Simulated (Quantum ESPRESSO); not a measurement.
# Bands of CdCl₂ along high-symmetry lines

A single layer of CdCl₂ with a hexagonal cell, 2.9 Å from its lowest to its highest nuclei; a = 3.905 Å in the plane. These bands were calculated in Quantum ESPRESSO with the PBE functional (a plane-wave cutoff of 1279 eV). Dots are the computed points. Zero is the top of the valence band.

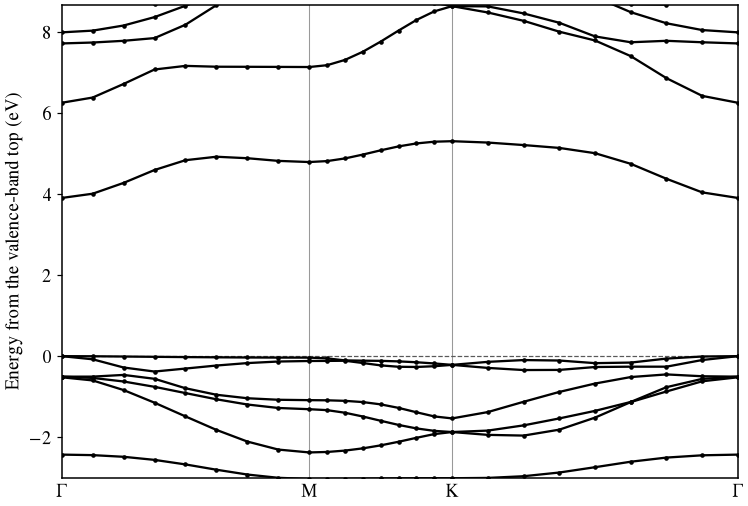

## Read from the plot

1. Where on the path is the highest filled state?
2. Where does the lowest empty state lie?
3. Is the gap on this path direct, and how large is it?

## Answers

1. At Γ.
2. At Γ.
3. Direct, 3.90 eV.

Gaps from PBE tend to fall short of measured ones, often by a third or more. Spin–orbit coupling isn't included.

Measured cost of this study's runs, whether or not they are used above (Quantum ESPRESSO's pw.x, PBE, CdCl2, 3 atoms, cutoff 94 Ry), all on 4 MPI ranks of Arm Neoverse V1, shared host:

| run | k-mesh | wall time |
| --- | --- | --- |
| SCF | 9×9×1 | 33 s |
| bands at fixed density | – | 22 s |

Each time is that of one step. Some steps read the files of earlier runs, which need not all be listed here.

[This study's Quantum ESPRESSO runs used version 7.5.]
